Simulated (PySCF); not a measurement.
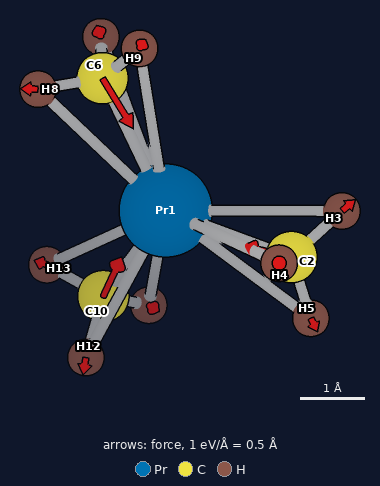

Starting geometry of C$_{3}$H$_{9}$Pr (charge +1) with the computed forces as red arrows. A ball-and-stick model, seen at a tilt.

All numbers below come from PySCF 2.14.0, RKS PBE0, Pr lcecp-2-SVP with ECP47, C def2-SVP, H def2-SVP; non-relativistic Hamiltonian with scalar-relativistic core potentials; density fitting. Settings: symmetry kept (C3h).

Q: Is this structure relaxed? If not, where do the atoms go?

A: It isn't relaxed: the largest force vector, on C atoms, is 1.93 eV/Å. The final displacements follow the starting forces only in part (cosine between the two patterns 0.44). Over 10 geometry steps the energy falls by 0.258 eV. Largest force component: 1.9 eV/Å at the start, 0.00079 eV/Å at the end. The largest moves after the best rigid fit, 0.11 Å, are those of C atoms. Largest moves by element: C 0.11 Å, H 0.09 Å. Pr stays in place. Among the contacts that change: C–Pr 2.389 → 2.287 Å, H–Pr 2.938 → 2.854 Å, C–H 1.090 → 1.111 Å, H–Pr 2.938 → 2.945 Å. Among the angles between lasting bonds that change: Pr–C–H 109.5° → 116.1°, H–C–H 109.5° → 105.2°.

Cost: the PySCF run behind this (13 atoms in its input) took 69 s of wall time on 2 threads of Intel Xeon Platinum 8488C (Sapphire Rapids). The host was shared with other jobs.
